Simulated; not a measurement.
# Scatterers in a linear As chain, part 2 of 4

Aim: how strongly do single defects scatter electrons in this chain?

DFT LDA, plane waves, PAW; relaxation of a chain's period (the session's first sound run).

So far. Step 2 (Relaxing the period): The cell's length comes to 2.284 Å with no moment.

## Step 3: Bands of the perfect wire

This step: DFT LDA, plane waves, PAW; channels and complex bands of a perfect chain.

At the relaxed period the Bloch states of the perfect chain are found at each energy: those that move forward count the open channels, and those that decay describe how a disturbance dies away inside the wire itself. An energy step of 0.035 eV is under the 0.039 eV that the program asks for its thermal average at 300 K.

input.yaml reads:

```yaml
crystal:
  lattice:
    - [7.5, 0.0, 0.0]
    - [0.0, 7.5, 0.0]
    - [0.0, 0.0, 2.283674132]
  atoms:
    - { symbol: As, position: [0.5, 0.5, 0.0] }
kpoints:
  mp_grid: { grid: [1, 1, 36] }
scf:
  occupations: { method: fermi_dirac, width: 0.05 }
hamiltonian:
  xc: lda
output:
  transmission:
    e_range: [-2, 2]
    de: 0.035
    kmesh: [1, 1]
    reduced_basis: true
    leads: [[0, 0]]
```

Command:

```sh
> dft run input.yaml --threads 4 --pin off --max-ram 8192MiB --backend cpu --events-out ev --progress --plain --runs-dir out
```

Numbers of over 12 decimals in the logs are rounded to 6 here.

Output:

```text
[...]
Crystal: 1 atoms, lattice volume = 128.457 Å³
Basis set: ecut = 420 eV, 2511 PW (Γ)
Bands: 12, of which v1, the nominal top of the filled ones, is band 8 counted from 1 (7 counted from 0)
Symmetry: 16 space group operations
[...]
k-points: 19 of 36
[...]
SCF iter   1: F=—  HF=-4772.248385 eV  |F-HF|=—  |Δ(HF+E_count)|=         —  Δρ=2.39e-3  dr2=4.39e-3  ethr=1.77e-3  ⟨swp⟩=5.9  Hψ=1342  notcnv=0
[...]
SCF iter   6: F=-4772.248267 eV  HF=-4772.248267 eV  |F-HF|=1.23e-10  |Δ(HF+E_count)|=   2.19e-8  Δρ=7.42e-7  dr2=2.24e-10  ethr=8.72e-11  ⟨swp⟩=2.3  Hψ=716  notcnv=0
SCF 1 converged in 6 iterations: F = -4772.248267 eV  dr2 = 2.24e-10
[...]
transmission: 3 of 18 steps passed
transmission: 6 of 18 steps passed
[...]
transmission: 18 of 18 steps passed
SCF converged after 6 iterations
Free energy (F): -4772.248267 eV
[...]
Internal energy: -4772.242536 eV  (E = F + TS)
E sigma→0 (E₀):  -4772.245402 eV
Entropy (-TS):   -0.005731 eV (-5.731 meV/atom)
Fermi energy:    -2.858984 eV
[...]
--- Band table (eV; the first three rows and the last of 19) ---
  k-point 0: bands = [... 4 lower, -38.4060, -15.6408, -5.1955, -5.1955, 0.8918, 2.5818, 3.6541, 4.2584]
  k-point 1: bands = [... 4 lower, -38.4072, -15.6193, -5.1731, -5.1731, 0.9133, 2.6038, 3.6760, 4.2805]
  k-point 2: bands = [... 4 lower, -38.4106, -15.5548, -5.1062, -5.1062, 0.9774, 2.6701, 3.7417, 4.3467]
  k-point 18: bands = [... 4 lower, -38.3303, -8.7831, -8.1790, 0.0911, 0.0911, 4.8894, 4.8894, 7.9028]
--- Transmission ---
  basis      : 497 plane waves across, 3 finite elements along
  points     : 1, standing for a mesh of 1 x 1
  filling    : by the input's occupations and mesh, since the crystals that have channels conduct as metals do. If one of these is a semiconductor, that mesh has misplaced its level
  energies   : 115 from -2.000000 to 1.990000 eV about the Fermi level, 0.035000 eV apart; the leads are filled to 0.000000 eV, and channels, transmission and decay are at -0.005000 eV
  crystal 0  : As1, at the sites [0, 0], period 2.2837 Å: whole cells are its period
    offset         : up to 0.0000 Å between an atom of the period and one for which it stands
    filled         : 29.9 meV under the level at which it is neutral
    channels       : 3.000000e0 a spin
    conductance    : 4.1323e14 S/m² at 300 K; may be off by some 0.0 % by where its bands' edges are placed, 0.0 % from the distance to neutral
```

Elapsed: 6.8 s, on 4 threads of Intel Xeon Platinum 8259CL at 2.50GHz (Skylake/Cascade Lake), shared host; peak memory 0.49 GiB; 23 s of CPU time.

This step gave:

* energy at zero smearing: -4772.2454 eV
* channels at the energy nearest the Fermi level, one spin: 3
* conductance of the lead as this run defines it: 3.000 G₀
* band gap: 0 eV

The open channels of the lead, one spin stays at 3 for energy from -2 to 1.99 eV.

The slowest values at each energy, most degenerate partners merged, listed up to 1.5 1/Å. Im kz of the slowest decaying states against energy, zero at the Fermi level:

```
energy (eV)  decay 1 (Å⁻¹)  decay 2 (Å⁻¹)  decay 3 (Å⁻¹)  decay 4 (Å⁻¹)
     -2.000           1.24           1.40              -              -
     -1.510           1.19           1.36           1.46           1.50
     -0.985           1.13           1.30           1.41           1.45
     -0.495           1.07           1.25           1.37           1.41
     -0.005           1.00           1.20           1.32           1.36
      0.485          0.935           1.14           1.27           1.31
      1.010          0.857           1.08           1.21           1.26
      1.500          0.777           1.02           1.16           1.21
```

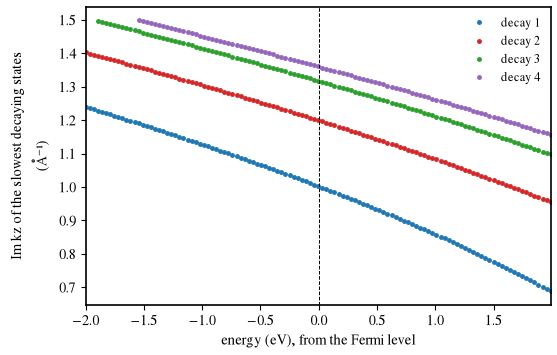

Im kz of the slowest decaying states, plotted against energy.

By hand: the program gives 4.1323 × 10^14 S/m² over the cell's cross-section of 56.25 Å² = 5.625 × 10^-19 m², so one cell conducts 2.324 × 10^-4 S. Divided by G0 = 2e²/h = 7.748 × 10^-5 S this is 3.00 G0, a resistance of 4.30 kΩ.

At the computed energy nearest the Fermi level there are 3 channels a spin, and the thermal average gives 3.00 G₀.

## Step 4: Relaxation of the scattering region

This step: DFT LDA, plane waves, PAW; relaxation of a junction in a chain, ends held.

System of this step: linear As chain, CO set into the chain. The cell holds 16 atoms: 14 As, 1 C and 1 O. Cell: a = 7.500 Å, b = 7.500 Å, c = 34.668 Å, α = 90.0°, β = 90.0°, γ = 90.0°. Regions: held atoms, 8 atoms (8 As); free atoms, 8 atoms (6 As, 1 C and 1 O). Vacuum lies along a and b. The structure's axis is c.

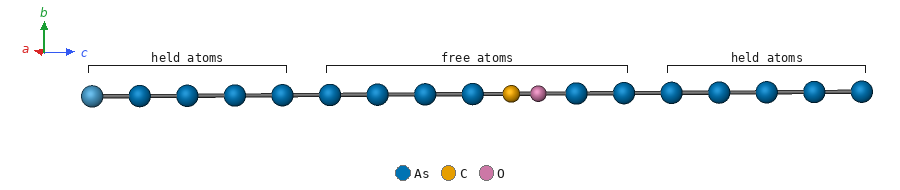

The cell of this step (arsenic blue, carbon orange, oxygen pink). Some periodic images of atoms are drawn too.

8 atoms at the defect are free to relax, while 8 stay where the perfect chain has them, so that the ends still repeat as a lead.

input.yaml reads:

```yaml
crystal:
  lattice:
    - [7.5, 0.0, 0.0]
    - [0.0, 7.5, 0.0]
    - [0.0, 0.0, 34.6680378487]
  atoms:
    - { symbol: As, position: [0.5, 0.5, 0.0] }
    - { symbol: As, position: [0.5, 0.5, 0.06587261] }
    - { symbol: As, position: [0.5, 0.5, 0.13174522] }
    - { symbol: As, position: [0.5, 0.5, 0.19761783] }
    - { symbol: As, position: [0.5, 0.5, 0.263490439] }
    - { symbol: As, position: [0.5, 0.5, 0.329363049] }
    - { symbol: As, position: [0.5, 0.5, 0.395235659] }
    - { symbol: As, position: [0.5, 0.5, 0.461108269] }
    - { symbol: As, position: [0.5, 0.5, 0.604764341] }
    - { symbol: As, position: [0.5, 0.5, 0.670636951] }
    - { symbol: As, position: [0.5, 0.5, 0.736509561] }
    - { symbol: As, position: [0.5, 0.5, 0.80238217] }
    - { symbol: As, position: [0.5, 0.5, 0.86825478] }
    - { symbol: As, position: [0.5, 0.5, 0.93412739] }
    - { symbol: C, position: [0.5, 0.5, 0.514543656] }
    - { symbol: O, position: [0.5, 0.5, 0.552042172], spin: 0.3 }
magnetization:
  spin_polarized: true
kpoints:
  mp_grid: { grid: [1, 1, 2] }
scf:
  occupations: { method: fermi_dirac, width: 0.05 }
hamiltonian:
  xc: lda
relax:
  constraints: [{ sites: [0, 1, 2, 3, 10, 11, 12, 13] }]
  f_tol: 0.03
  max_steps: 40
```

Output:

```text
[...]
Crystal: 16 atoms, lattice volume = 1950.077 Å³
Basis set: ecut = 420 eV, 38243 PW (Γ)
Bands: 133, of which v1, the nominal top of the filled ones, is band 110 counted from 1 (109 counted from 0)
Symmetry: 8 space group operations
[...]
k-points: 2
[...]
Starting moments: Σ|m| = 0.3 μB on 1 of 16 sites
[...]
SCF iter  22: F=-67605.004680 eV  HF=-67605.004680 eV  |F-HF|=1.70e-7  |Δ(HF+E_count)|=   5.94e-9  Δρ=1.30e-6 (↑1.30e-6 ↓1.02e-6)  dr2=2.07e-7  dr2_m=1.61e-8  M=0.000 μB ∫|m|=0.001 μB  ethr=4.09e-10  ⟨swp⟩=1.0  Hψ=1036  notcnv=0
[...]
SCF 1 converged in 22 iterations: F = -67605.004680 eV  dr2 = 2.07e-7
[...]
relax step   1: F+E_penalty+E_count = -67605.00468004 eV  Δ(F+E_penalty+E_count) = +0.000e0 eV  max|allowed force component| = 6.186e0 eV/Å  Δτ_max = 0.0000 Å  (22 SCF iters, dr2 threshold 2.25e-5 eV, accepted)
[...]
Starting moments: Σ|m| = 0.3 μB on 1 of 16 sites; this step starts from the density that it was given
[...]
SCF iter   1: F=—  HF=-67605.601515 eV  |F-HF|=—  |Δ(HF+E_count)|=         —  Δρ=1.23e-3 (↑1.18e-3 ↓1.23e-3)  dr2=2.58e-1  dr2_m=1.78e-4  M=0.000 μB ∫|m|=0.003 μB  β_m=0.30  ethr=9.75e-5  ⟨swp⟩=2.0  Hψ=1582  notcnv=0  defer=44
eigensolver tolerance schedule calibrated: the retry pair's looser diagonalisation under-reported the residual by θ = 0.17 (0.11/decade); ethr = c·dr2/N_el runs at the constant in force after the calibration composes with the one it found (an armed cap, an earlier calibration), c = 7.8e-2
[...]
SCF iter   2: F=—  HF=-67605.717450 eV  |F-HF|=—  |Δ(HF+E_count)|=   1.16e-1  Δρ=1.50e-3 (↑1.48e-3 ↓1.50e-3)  dr2=4.47e0  dr2_m=9.43e-5  M=0.000 μB ∫|m|=0.002 μB  β_m=0.09  ethr=9.20e-5  ⟨swp⟩=4.5  Hψ=748  notcnv=0  defer=44  recentre
[...]
SCF iter  11: F=-67605.568260 eV  HF=-67605.568261 eV  |F-HF|=1.25e-6  |Δ(HF+E_count)|=   4.82e-7  Δρ=9.06e-6 (↑9.06e-6 ↓8.13e-6)  dr2=4.16e-6  dr2_m=9.26e-8  M=0.000 μB ∫|m|=0.000 μB  ethr=9.06e-9  ⟨swp⟩=1.5  Hψ=1180  notcnv=0
[...]
SCF 2 converged in 11 iterations: F = -67605.568260 eV  dr2 = 4.16e-6
relax step   2: F+E_penalty+E_count = -67605.56825977 eV  Δ(F+E_penalty+E_count) = -5.636e-1 eV  max|allowed force component| = 3.847e0 eV/Å  Δτ_max = 0.0887 Å  (11 SCF iters, dr2 threshold 1.00e-4 eV, accepted)
[...]
SCF iter  13: F=-67605.949920 eV  HF=-67605.949928 eV  |F-HF|=7.87e-6  |Δ(HF+E_count)|=   1.55e-6  Δρ=7.84e-6 (↑7.84e-6 ↓7.52e-6)  dr2=1.05e-5  dr2_m=1.55e-7  M=-0.000 μB ∫|m|=0.000 μB  ethr=1.85e-8  ⟨swp⟩=1.8  Hψ=1152  notcnv=0
[...]
SCF 3 converged in 13 iterations: F = -67605.949920 eV  dr2 = 1.05e-5
relax step   3: F+E_penalty+E_count = -67605.94991984 eV  Δ(F+E_penalty+E_count) = -3.817e-1 eV  max|allowed force component| = 2.001e0 eV/Å  Δτ_max = 0.1217 Å  (13 SCF iters, dr2 threshold 1.00e-4 eV, accepted)
[...]
relax step   4: F+E_penalty+E_count = -67606.06999133 eV  Δ(F+E_penalty+E_count) = -1.201e-1 eV  max|allowed force component| = 2.415e0 eV/Å  Δτ_max = 0.1799 Å  (12 SCF iters, dr2 threshold 1.00e-4 eV, accepted)
[...]
relax step   5: F+E_penalty+E_count = -67606.12203955 eV  Δ(F+E_penalty+E_count) = -5.205e-2 eV  max|allowed force component| = 8.649e-1 eV/Å  Δτ_max = 0.0794 Å  (12 SCF iters, dr2 threshold 1.00e-4 eV, accepted)
[...]
relax step   6: F+E_penalty+E_count = -67606.12708017 eV  Δ(F+E_penalty+E_count) = -5.041e-3 eV  max|allowed force component| = 9.276e-2 eV/Å  Δτ_max = 0.0143 Å  (7 SCF iters, dr2 threshold 9.59e-5 eV, accepted)
SCF iter   1: F=—  HF=-67606.127834 eV  |F-HF|=—  |Δ(HF+E_count)|=         —  Δρ=6.33e-5 (↑6.33e-5 ↓5.84e-5)  dr2=3.51e-4  dr2_m=1.55e-6  M=-0.000 μB ∫|m|=0.000 μB  β_m=0.30  ethr=6.56e-6  ⟨swp⟩=2.0  Hψ=858  notcnv=0  defer=38
[...]
SCF iter  12: F=-67606.127444 eV  HF=-67606.127444 eV  |F-HF|=3.54e-9  |Δ(HF+E_count)|=   1.60e-9  Δρ=1.69e-7 (↑1.69e-7 ↓1.48e-7)  dr2=4.26e-9  dr2_m=6.75e-11  M=-0.000 μB ∫|m|=0.000 μB  ethr=6.89e-12  ⟨swp⟩=2.0  Hψ=1454  notcnv=0
[...]
SCF 7 converged in 12 iterations: F = -67606.127444 eV  dr2 = 4.26e-9
relax step   7: F+E_penalty+E_count = -67606.12744420 eV  Δ(F+E_penalty+E_count) = -3.640e-4 eV  max|allowed force component| = 1.552e-2 eV/Å  Δτ_max = 0.0091 Å  (12 SCF iters, accepted)
SCF converged after 12 iterations
Magnetization: -0.0000 μB (110.0000 up, 110.0000 down)
Absolute magnetization: 0.0001 μB (∫|ρ↑−ρ↓|, with the PAW one-centre terms)
[...]
Per-site moments (μB) at R_I (Å): [(1.72521959738372e-6, 0.942016), (-2.3212851097461426e-6, 0.942016), (-2.0436992798756368e-7, 0.942016), (1.4732878571254066e-7, 0.925229), (-2.3171239708289765e-6, 0.913120), (1.0723798746884052e-6, 0.898745), (-2.327580726645408e-6, 0.898745), (-3.23449494073895e-7, 0.716241), (-3.338030304396848e-6, 0.880299), (8.249059031029596e-7, 0.880299), (-1.9807318835004953e-6, 0.915289), (-1.4024831929640683e-6, 0.942016), (9.902834519472158e-7, 0.942016), (-3.1429136308414304e-6, 0.942016), (-8.849342137879007e-8, 0.484131), (-1.5438760855027832e-6, 0.484131)]
Free energy (F): -67606.127444 eV
[...]
Internal energy: -67606.026376 eV  (E = F + TS)
E sigma→0 (E₀):  -67606.076910 eV
Entropy (-TS):   -0.101068 eV (-6.317 meV/atom)
Fermi energy:    -2.876769 eV
[...]
--- Forces (eV/Å), atoms counted from 1 ---
  atom   1  As     0.00000000     0.00000000     0.08315058
  atom   2  As    -0.00000000     0.00000000     0.49649169
  atom   3  As     0.00000000     0.00000000    -0.62315035
  atom   4  As    -0.00000000     0.00000000    -0.47622200
  atom   5  As     0.00000000     0.00000000    -0.00140254
  atom   6  As     0.00000000     0.00000000    -0.01013581
  atom   7  As    -0.00000000     0.00000000     0.00586785
  atom   8  As     0.00000000     0.00000000    -0.00250562
  atom   9  As     0.00000000     0.00000000     0.01551611
  atom  10  As    -0.00000000     0.00000000     0.00638477
  atom  11  As     0.00000000     0.00000000     0.14991145
  atom  12  As     0.00000000     0.00000000     0.65834888
  atom  13  As     0.00000000     0.00000000     0.19014180
  atom  14  As     0.00000000     0.00000000    -0.49413185
  atom  15  C      0.00000000     0.00000000     0.00471072
  atom  16  O     -0.00000000     0.00000000    -0.00296483
  max |Σ_I F_I| component: 1.08e-5 eV/Å
--- Relaxed structure (7 steps of the walk, 7 accepted, 0 SCFs on fresh bases) ---
  F+E_penalty+E_count = -67606.12744420 eV   max|allowed force component| = 1.552e-2 eV/Å
  atoms:
    - { symbol: As, position: [0.5, 0.5, 0.0] }
    - { symbol: As, position: [0.5, 0.5, 0.06587261] }
    - { symbol: As, position: [0.5, 0.5, 0.13174522] }
    - { symbol: As, position: [0.5, 0.5, 0.197618] }
    - { symbol: As, position: [0.5, 0.5, 0.262317] }
    - { symbol: As, position: [0.5, 0.5, 0.326169] }
    - { symbol: As, position: [0.5, 0.5, 0.389015] }
    - { symbol: As, position: [0.5, 0.5, 0.459465] }
    - { symbol: As, position: [0.5, 0.5, 0.610949] }
    - { symbol: As, position: [0.5, 0.5, 0.672506] }
    - { symbol: As, position: [0.5, 0.5, 0.736510] }
    - { symbol: As, position: [0.5, 0.5, 0.802382] }
    - { symbol: As, position: [0.5, 0.5, 0.86825478] }
    - { symbol: As, position: [0.5, 0.5, 0.934127] }
    - { symbol: C, position: [0.5, 0.5, 0.509550] }
    - { symbol: O, position: [0.5, 0.5, 0.543404] }
```

The job ended after 2.1 min (4 threads; peak memory 4.1 GiB).

Relaxation path:

```
step  energy less that of the first step (eV)  largest force component (eV/Å)
   1                                   0.0000                          6.1863
   2                                  -0.5636                          3.8467
   3                                  -0.9452                          2.0009
   4                                  -1.0653                          2.4150
   5                                  -1.1174                          0.8649
   6                                  -1.1224                          0.0928
   7                                  -1.1228                          0.0155
```

Forces are held to the 8 operations that the run works with; a distortion that breaks them can't arise in this run.

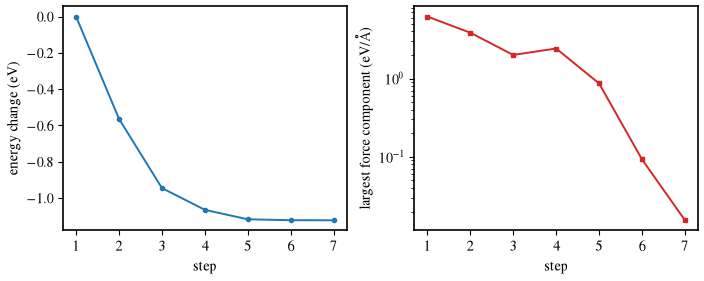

Energy and largest force along the relaxation.

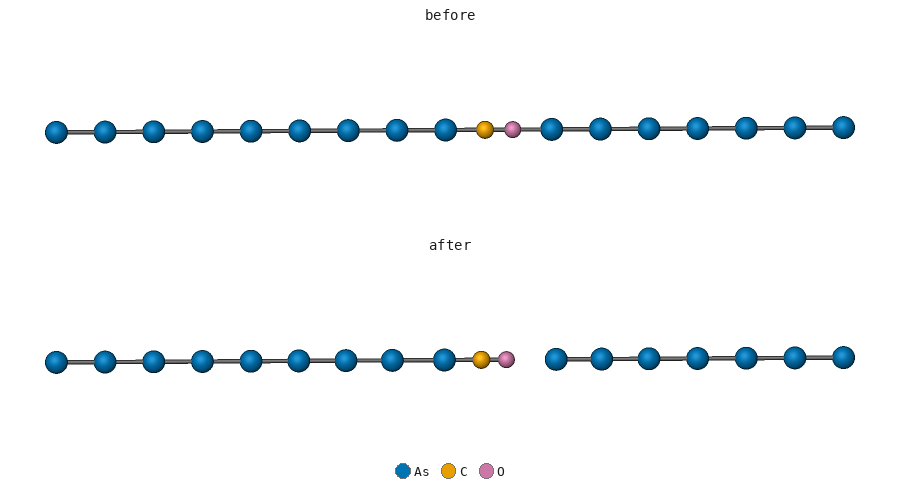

The structure before and after the relaxation, drawn at the same scale.

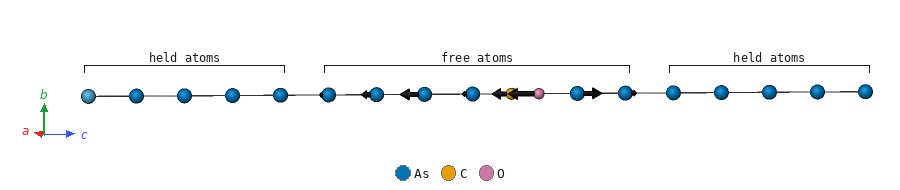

Displacements in the relaxation, exaggerated; the longest in the cell stands for 0.30 Å. Some periodic images of atoms are drawn too.

The atoms that moved most (Å):

```
atom     dx     dy      dz  length
 O16  0.000  0.000  -0.299   0.299
 As7  0.000  0.000  -0.216   0.216
 As9  0.000  0.000   0.214   0.214
 C15  0.000  0.000  -0.173   0.173
 As6  0.000  0.000  -0.111   0.111
As10  0.000  0.000   0.065   0.065
 As8  0.000  0.000  -0.057   0.057
 As5  0.000  0.000  -0.041   0.041
```

Numbers from this step:

- energy at zero smearing: -67606.0769 eV

The largest force component on a free atom ends at 0.016 eV/Å, under the limit of 0.03. C ends nearest to O at 1.17 Å and As at 1.74 Å.

(Part 2 of 4 ends here.)

[Logs are printed without paths, hosts, clocks, repeated set-up lines and the standing remarks that a program may print on its own settings, such as how far it seeks lower states.]

[Hosts, paths, dates, database ids (printed as entryN), source tags and the programs' standing remarks are cut or masked in the printed files.]
